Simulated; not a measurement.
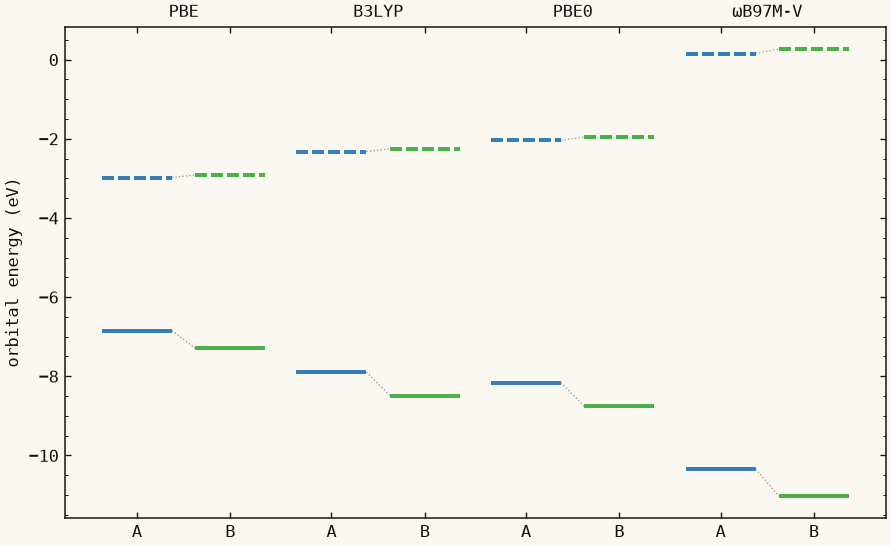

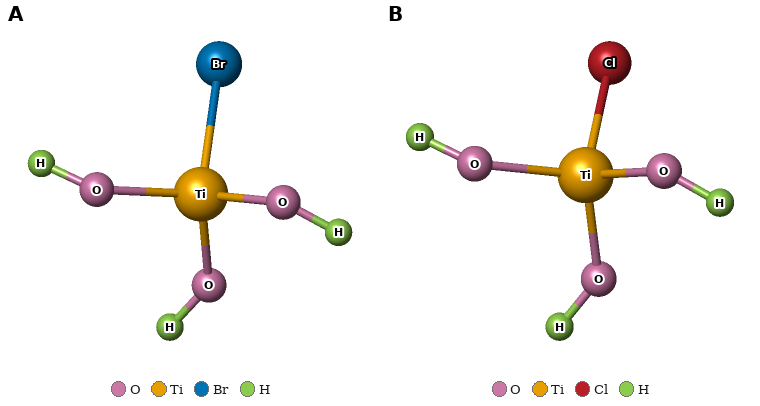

One change: A, TiH₃O₃Br (SMILES [OH][Ti]([OH])([OH])[Br]), becomes B, TiH₃O₃Cl (SMILES [OH][Ti]([OH])([OH])[Cl]). Br on Ti is replaced by Cl. HOMO (solid) and LUMO (dashed) computed in def2-TZVPP at PBE0-D4/def2-TZVP geometries, both minima by their frequencies, gas phase. Empty levels above zero depend strongly on the basis.

### What does the change do to HOMO and LUMO?

PBE: the HOMO falls by 0.45 eV, the LUMO rises by 0.06 eV, and the separation goes from 3.87 to 4.38 eV. B3LYP: the HOMO falls by 0.59 eV, the LUMO rises by 0.07 eV, and the separation goes from 5.57 to 6.24 eV. PBE0: the HOMO falls by 0.61 eV, the LUMO rises by 0.08 eV, and the separation goes from 6.12 to 6.81 eV. ωB97M-V: the HOMO falls by 0.69 eV, the LUMO rises by 0.11 eV, and the separation goes from 10.50 to 11.30 eV.

### Do the functionals agree on the effect?

They agree on the direction for both levels; the HOMO shift lies between −0.69 and −0.45 eV and the LUMO shift between 0.06 and 0.11 eV, while the separations themselves differ by up to 6.9 eV between functionals.
